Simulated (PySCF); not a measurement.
# C5H9ClOSi (SMILES CCOC1=C[SiH2][C@H]1Cl): what the fields show

Input

```
{"job": {"kind": "uv", "xc": "wB97X-D", "basis": "def2-SVPD", "nstates": 8, "ntriplets": 3}, "charge": 0, "multiplicity": 1}
C      2.836042    -0.054330     0.917258
C      1.552857    -0.375155     0.169373
O      0.584085     0.601425     0.529907
C     -0.669799     0.461505     0.099388
C     -1.708643     1.291142     0.344885
Si    -2.952046     0.300739    -0.631684
C     -1.258308    -0.653039    -0.717552
Cl    -0.524315    -0.806727    -2.347395
H      2.665253    -0.091836     1.989909
H      3.176603     0.943796     0.656045
H      3.605745    -0.773675     0.652676
H      1.193341    -1.376794     0.436078
H      1.723967    -0.344951    -0.912844
H     -1.676409     2.186164     0.939251
H     -3.384772     0.784839    -1.937479
H     -4.001481    -0.443185     0.062502
H     -1.169117    -1.637889    -0.260226
```

Launched as:

```sh
OMP_NUM_THREADS=1 python probes_run.py task.json out
```

Geometry: GFN2-xTB.

Level of theory: wB97X-D/def2-SVPD, SCF density, gas phase (PySCF 2.14.0).

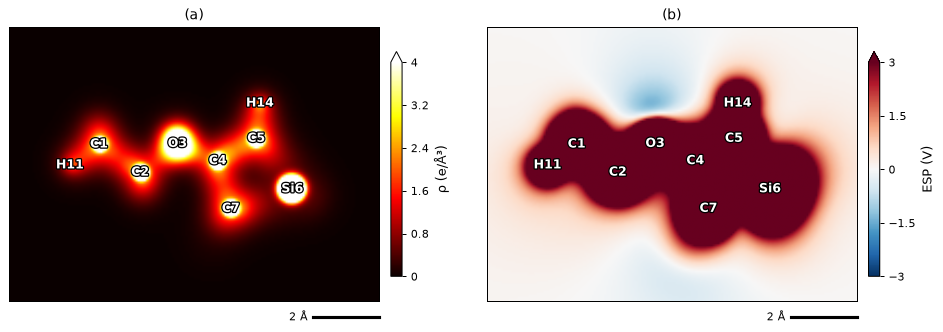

Figure 1. (a) electron density; (b) electrostatic potential on the plane of atoms C2, O3 and C4.

**Interpret the plot.**

- Atoms in the plane: C, O, Si and H.
- C–O (1.33 Å): ρ is about 2.5 e/Å³ halfway.
- C–C (1.35 Å): ρ at the midpoint is about 2.2 e/Å³.
- C–Si (1.87 Å): ρ at the midpoint is about 0.92 e/Å³.
- C–H (1.07 Å): ρ at the midpoint is about 2 e/Å³.
- C–O (1.42 Å): ρ at the midpoint is about 2 e/Å³, with its minimum of 1.6 e/Å³ about 0.5 Å from C.
- In this plane, outside the dense part of the molecule, the potential is most negative (−1.4 V) near O3.

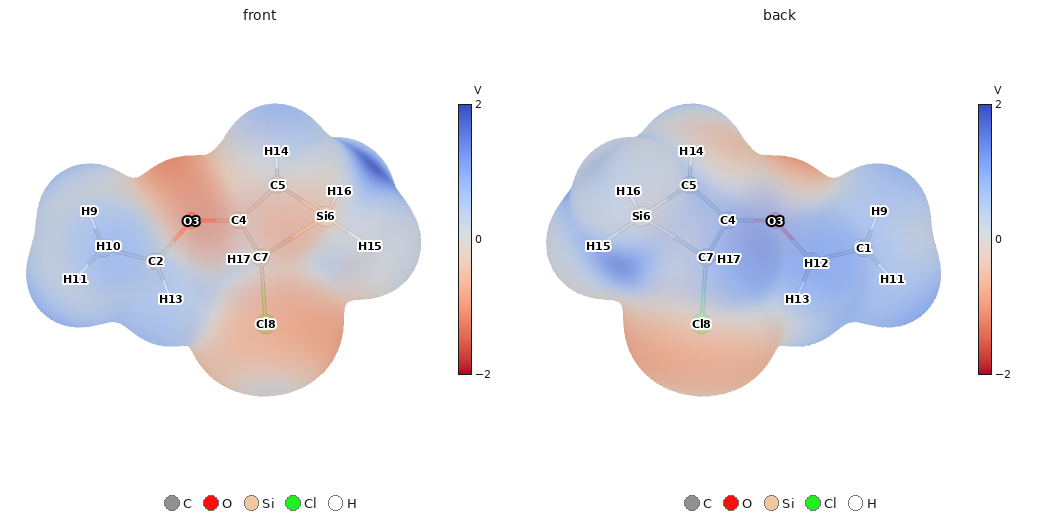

Figure 2. The molecular electrostatic potential painted on the density surface at 0.002 e/bohr³, seen from the front and from behind; red is negative and blue positive.

**Which sites attract a positive test charge, and which a negative one?**

A positive charge is drawn to the negative regions and a negative charge to the positive ones. The most negative region (about −1.1 V) lies over O3, the most positive (about +1.6 V) over Si6. O3 is a likely acceptor of a hydrogen bond.

The TDDFT wB97X-D/def2-SVPD run behind this (17 atoms in its input) needed 84 s (wall time) on one thread of Arm Neoverse V1, with a peak memory of 1.1 GiB. The host was shared, so the time is rough.
